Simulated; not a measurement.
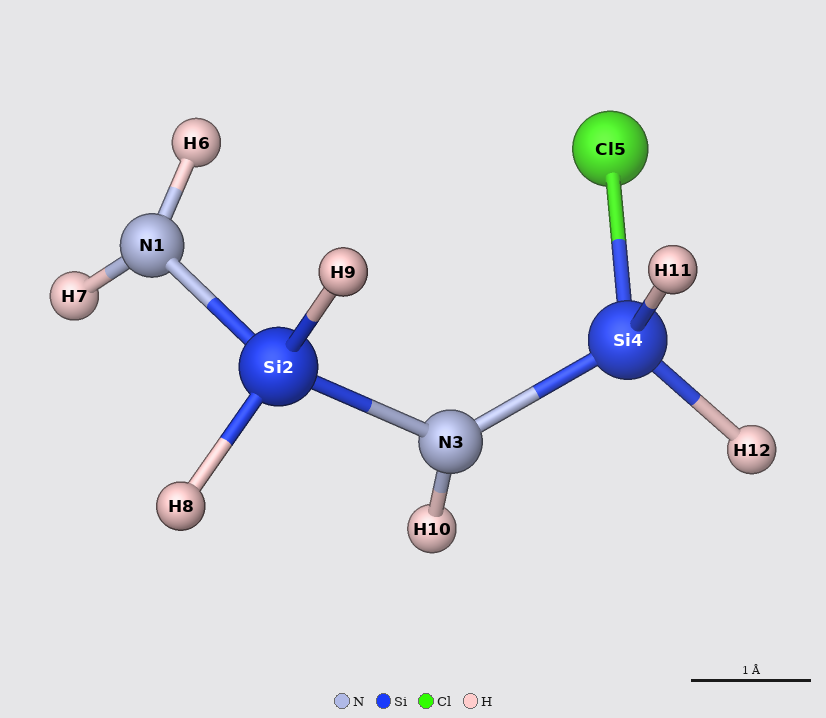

Numbered structure. The geometry was computed by an optimisation with PBE-D4/def2-SVP. No frequency run is at hand to confirm it as a minimum.

Estimate the angles N1–Si2–N3, N1–Si2–H8, N1–Si2–H9, Si2–N1–H6, Si2–N3–Si4, Si2–N3–H10, N3–Si2–H8, N3–Si4–Cl5, N3–Si4–H11, N3–Si4–H12, Si4–N3–H10, Cl5–Si4–H11.

| angle | degrees |
| --- | --- |
| N1–Si2–N3 | 118.7 |
| N1–Si2–H8 | 105.9 |
| N1–Si2–H9 | 108.0 |
| Si2–N1–H6 | 118.4 |
| Si2–N3–Si4 | 125.1 |
| Si2–N3–H10 | 115.8 |
| N3–Si2–H8 | 107.3 |
| N3–Si4–Cl5 | 112.5 |
| N3–Si4–H11 | 109.2 |
| N3–Si4–H12 | 109.4 |
| Si4–N3–H10 | 114.8 |
| Cl5–Si4–H11 | 105.9 |

Timing: the calculation behind this (12 atoms in its input) took 30 s on 4 threads of Arm Neoverse V1. The host was shared with other jobs. The program was a development build.
